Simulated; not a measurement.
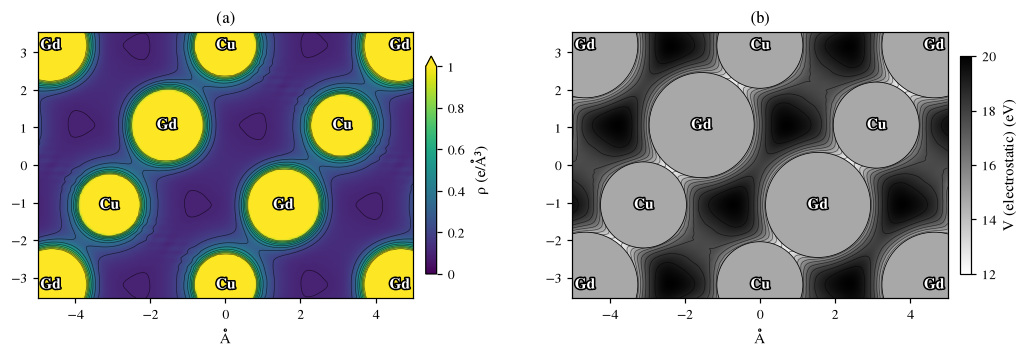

Figure. GdCu. (a) valence pseudo-density; (b) electrostatic potential (local pseudopotential plus Hartree) felt by an electron on the (110) plane of the conventional cell. Grey discs cover the atomic cores in the potential map.

Space group R-3m; a generated structure, not necessarily the stable one; built by placing these elements on a known structure type; computed pressure about 30 GPa in this cell; spin-polarised.

These are results of DFT PBE, scalar-relativistic, plane waves, PAW, not measurements.

In a PAW calculation such maps are meaningful between the atoms, not at the nuclei.

Q: Interpret the plot.

A:
- The section cuts through Gd and Cu sites.
- Gd–Cu (2.63 Å): the density is about 0.32 e/Å³ at the midpoint.
- Between the atoms the lowest density in this plane is 0.1 e/Å³.
- Outside the cores the potential energy rises away from the atoms and is highest about 2.2 Å from the nearest atoms; its zero is arbitrary.

Q: Which magnetic arrangement did the calculation end in?

A: Parallel moments, as they must be, since the calculation's own cell holds one magnetic site; site moments Gd: +7.0 μB (×3) in one cell of 6 atoms, with smaller moments on Cu (up to +0.09 μB).

Time and hardware: the PBE single point behind this (2 atoms in its input) took 30 s on 4 threads of Intel Xeon at 2.7 GHz, with a peak memory of 0.78 GiB. Launch command: `dft run input.yaml --threads 4 --pin off --max-ram 10240MiB --backend cpu --events-out ev --progress --plain --runs-dir out`. The host was shared, so the time is rough. The program was a development build.
